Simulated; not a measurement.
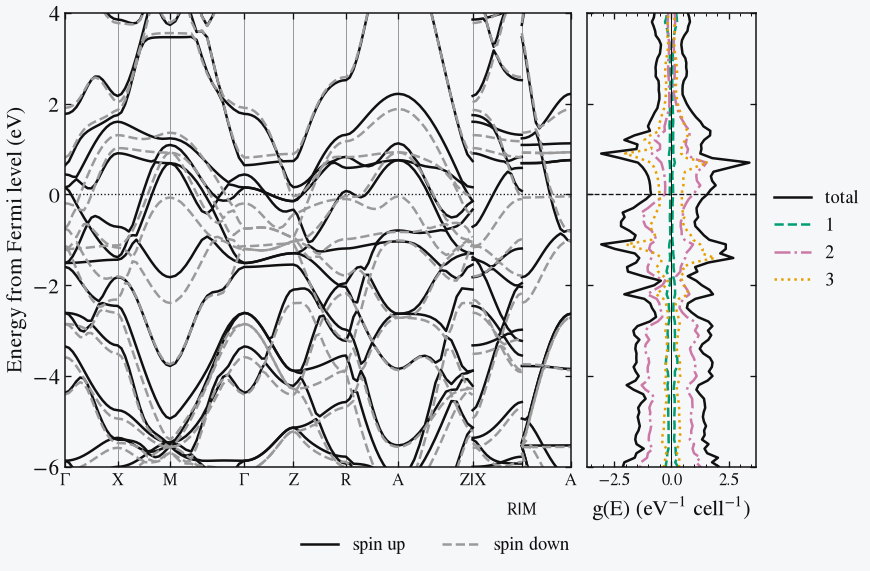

Band structure and density of states. Energies are counted from the Fermi level. The partial curves are projected on Löwdin-orthogonalised atomic shells. Spin-down states are drawn negative.

Calculation on MnAl₂N₃, space group P4/mmm, 6 atoms in the cell.

Method: DFT PBE, scalar-relativistic, plane waves, PAW, spin-polarised, 10×10×10 k mesh, 420 eV cutoff, Gaussian smearing of 0.1 eV.

**Assign each number in the legend. The candidates: Al 3p, Mn 3d, N 2p.**

1 is Al 3p; 2 is N 2p; 3 is Mn 3d.

**Is there a gap at the Fermi level?**

A metal: bands cross the Fermi level along this path.

The structure is an invented one, so it need not be a known or stable phase.

Time and hardware: the run behind this (6 atoms in its input, 3 SCF iterations) took 2.3 min on one thread of Intel Xeon at 2.7 GHz, with a peak memory of 0.62 GiB. The host was shared, and the program was a development build.
